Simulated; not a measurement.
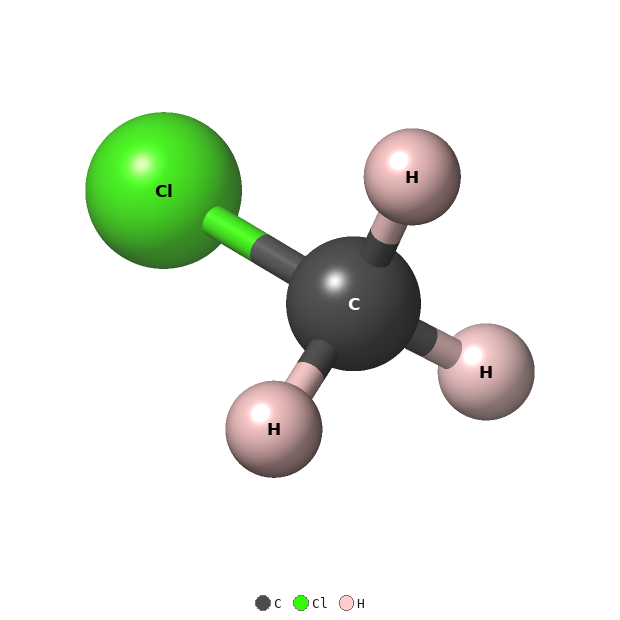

Computed geometry: PBE0-D4/def2-TZVP optimisation. No frequency run is at hand to confirm it as a minimum. Level of theory: RKS PBE0-D4/def2-TZVPPD.

**Give the HOMO–LUMO gap at this level.**

8.62 eV.

**What is the HOMO energy (Kohn–Sham orbital)?**

−8.48 eV.

Run time: the PBE0-D4/def2-TZVPPD run behind this (5 atoms in its input) took 0.7 s (wall time) on 4 threads of Arm Neoverse V1. The host was shared with other jobs. The program was a development build.
